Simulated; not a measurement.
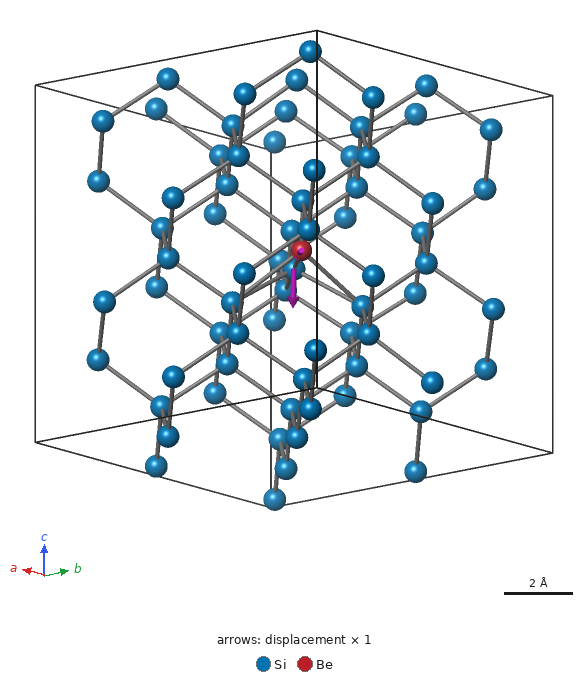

This is a relaxation of a defect cell of composition Si64Be. The starting structure is drawn; purple arrows show the displacements, at their true length.

Style: ball-and-stick. Shown: the cell of the calculation (origin shifted), from a free direction.

The calculation used DFT, PBEsol, PAW, plane waves. Set-up: plane-wave cutoff 420 eV; k-point mesh 1 × 1 × 1; mesh shifted by (0.25, 0.25, 0.25); no spin polarisation; atoms relaxed in a fixed cell; force threshold 0.03 eV/Å; at most 80 steps.

Describe the change and its energy.

Answer. After 12 geometry steps the energy has fallen by 13.901 eV per cell of the calculation. The largest force component goes from 33 to 0.024 eV/Å. The atom that moves furthest is a Si atom (1.18 Å along [−1 −1 −3]). Largest moves by element: Si 1.18 Å, Be 0.98 Å. The lattice vectors keep their values. Some distances before and after: Si–Si 4.151 → 2.976 Å, Be–Si 3.331 → 2.376 Å, Si–Si 1.552 → 2.498 Å, Si–Si 3.431 → 2.574 Å. Among the angles between lasting bonds that change: Si–Si–Be 179.2° → 117.9°, Si–Si–Be 119.7° → 61.3°, Si–Be–Si 121.6° → 179.9°.

Run time: the PBEsol relaxation behind this (65 atoms in its input) took 49 s on one NVIDIA H100 GPU, with 2 threads of AMD EPYC 7R13. Launch command: `dft run in.yaml --threads 2 --pin off --max-ram 30400MiB --runs-dir r --events-out ev --progress --plain --backend cuda --devices 0, --max-vram 18GiB`. The host was shared, so the time is rough. The program was a development build.
